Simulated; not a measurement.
System: NaLiB₂C₂, space group P-3m1 (No. 164) (cell built by us, not taken from a database).

Input of the run:
```
crystal:
  lattice:
    - [2.7723502568, 0.0, 0.0]
    - [-1.3861751284, 2.4009257506, 0.0]
    - [0.0, 0.0, 7.6232902767]
  atoms:
    - { symbol: Na, position: [0.0, 0.0, 0.0] }
    - { symbol: Li, position: [0.0, 0.0, 0.5] }
    - { symbol: B, position: [0.3333333333, 0.6666666667, 0.2737695098] }
    - { symbol: B, position: [0.6666666667, 0.3333333333, 0.7262304902] }
    - { symbol: C, position: [0.3333333333, 0.6666666667, 0.726519259] }
    - { symbol: C, position: [0.6666666667, 0.3333333333, 0.273480741] }
basis:
  ecutwfc: 420
kpoints:
  mp_grid: { grid: [12, 12, 4] }
hamiltonian:
  xc: pbesol
scf:
  occupations: { method: fixed }
output:
  forces: true
  stress: true
  eigenvalues: true
elastic:
  mode: clamped_ion
  stencil: two_point
```

Command:
```bash
dft run input.yaml --threads 1 --pin off --max-ram 3072MiB --backend cpu --events-out ev --progress --plain --runs-dir out
```

Computed with an electronic-structure code: elastic stress-strain coefficients at zero temperature from small strains of the given cell, Voigt order xx yy zz yz xz xy, Cartesian axes of the cell vectors; plane waves with PAW datasets, Γ-centred k mesh. Level: PBEsol, no spin polarisation.

wave cutoff 420 eV; k mesh 12×12×4; occupations fixed; ions clamped; strain amplitude 0.002.

What does the calculation give for the stiffness matrix in Voigt order?

All six eigenvalues of the matrix are positive (the least is 52.5 GPa), so the crystal is mechanically stable as far as clamped-ion constants can tell (a necessary condition). Over all directions E runs from 150 to 564 GPa, a ratio of 3.8, a strong anisotropy. E is 563 GPa along x, 563 GPa along y and 208 GPa along z, and 184 GPa along the body diagonal x + y + z. The Hill averages are K = 148 GPa and G = 125 GPa with the ions clamped, Poisson's ratio 0.17; K/G = 1.19.

Stiffness matrix C (GPa), Voigt order:
```
       xx     yy     zz    yz    xz     xy
xx  574.5   78.2    1.5   5.8   0.0    0.0
yy   78.2  574.5    1.5  -5.8   0.0    0.0
zz    1.5    1.5  208.2   0.0   0.0    0.0
yz    5.8   -5.8    0.0  52.7   0.0    0.0
xz    0.0    0.0    0.0   0.0  52.7    5.8
xy    0.0    0.0    0.0   0.0   5.8  248.1
```

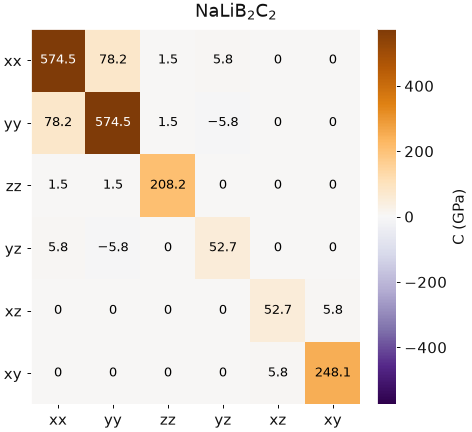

Timing: the PBEsol elastic-constant run behind this (6 atoms in its input) needed 24 s (wall time) on one thread of Intel Xeon 6975P-C (Granite Rapids), with a peak memory of 0.47 GiB. The host was shared with other jobs. The program was a development build.
